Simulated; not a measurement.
# Layer-resolved density of states of 2H-WTe₂ bilayer, 3R (AB)

The density of states of 2H-WTe₂ bilayer, 3R (AB), projected onto the atoms of each layer (PBE-D3(BJ), 18 × 18 k-points in the plane). Symbols along the top name the layers, the dashed line is the valence edge. The brightest or darkest 1 % of values share one colour.

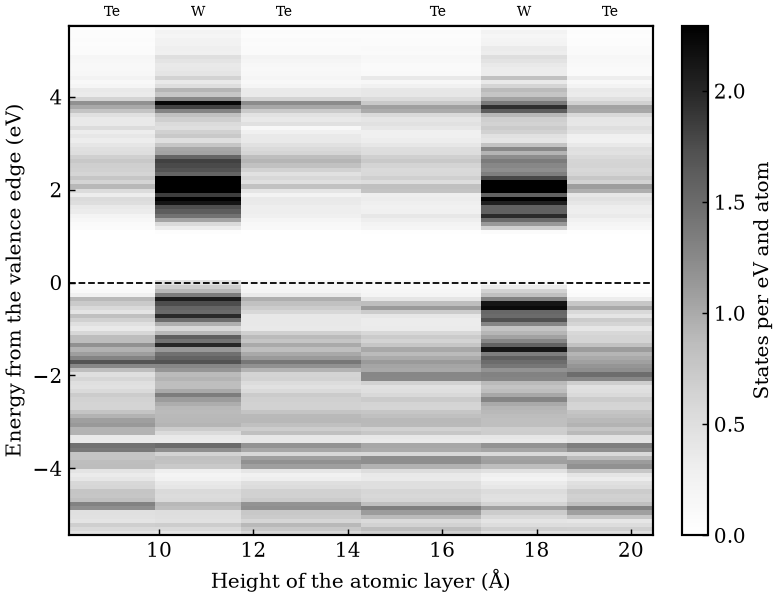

On this mesh of k-points the gap is 1.06 eV, and no layer has states in it. In the top 1 eV of the valence band the W layer at 10.8 Å has the most states per atom (1.28 per eV), in the lowest 1 eV of the conduction band the W layer at 17.7 Å (1.85). Spin–orbit coupling is left out. Whether such a sheet can be made isn't tested here.

Unless a measurement is named, the values are calculated.

Measured cost: 26 s on 4 threads of AMD EPYC 9R14 (Zen 4), shared host (SCF, bands and DOS, PBE-D3(BJ), Te2W, 6 atoms, k-mesh 18×18×1, cutoff 420 eV).
